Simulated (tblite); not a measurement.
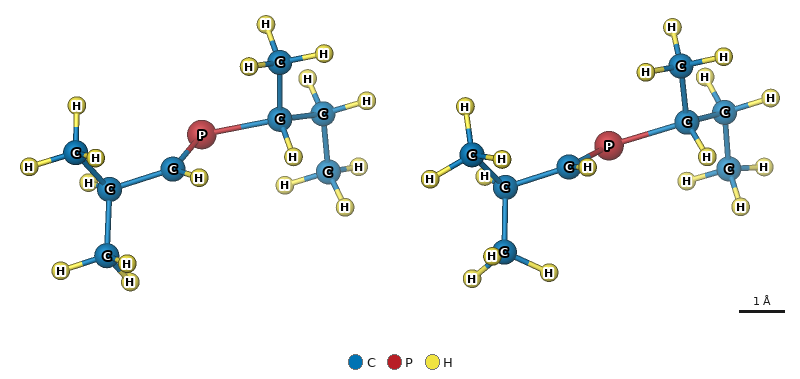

Two geometries of C8H17P, drawn at one scale. One is the start of a relaxation, the other its converged end. The picture is a ball-and-stick view, seen at a tilt.

These are results of GFN2-xTB geometry optimisation, gas phase in tblite, not measurements. 

### Which one is relaxed?

The left one is the relaxed one. The largest move after the best rigid fit is that of an H atom, 0.80 Å. Largest moves by element: H 0.80 Å, P 0.35 Å, C 0.19 Å. Near-neighbour distances that change, for instance: C–C 1.486 → 1.522 Å, C–H 1.124 → 1.088 Å, C–C 1.500 → 1.530 Å, C–P 1.869 → 1.889 Å. Bond angles that change, for instance: C–P–C 114.8° → 100.4°, C–C–H 115.6° → 109.0°, C–C–H 104.6° → 110.4°. Groups turn about C–C by about 40°. After 102 geometry steps the energy has fallen by 0.838 eV.
